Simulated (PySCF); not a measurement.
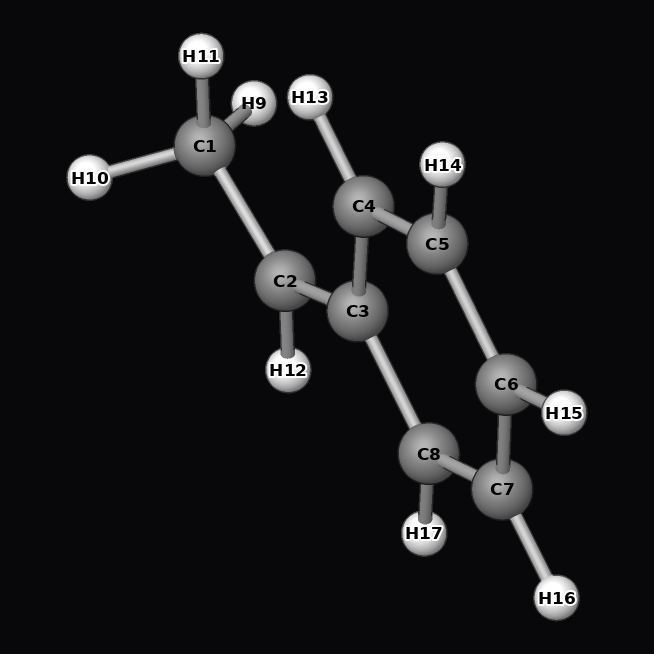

The questions are on isotropic NMR shieldings of the C atoms. State: charge +1, singlet. The geometry was computed by an optimisation with PBE0-D3(BJ)/def2-SVP. No frequency run is at hand to confirm it as a minimum. Level of theory: GIAO KT3/pcSseg-1 NMR shielding, non-relativistic, gas phase (PySCF 2.14.0).

Question: Which C atom is the most shielded (lowest chemical shift)?

Answer: C1 (152.0 ppm).

Question: Which C atom is the least shielded (highest chemical shift)?

Answer: C2 (−28.2 ppm).

Question: How wide is the range of C shifts?

Answer: 180.2 ppm.

Give the isotropic NMR shieldings of the C atoms atom by atom.

```
atom  σ (ppm)
  C1    152.0
  C2    −28.2
  C3     51.1
  C4     48.0
  C5     53.1
  C6     28.1
  C7     53.2
  C8     36.8
```

Run time: the KT3/pcSseg-1 NMR shielding run behind this (17 atoms in its input) needed 32 s of wall time on one thread (processor not recorded).
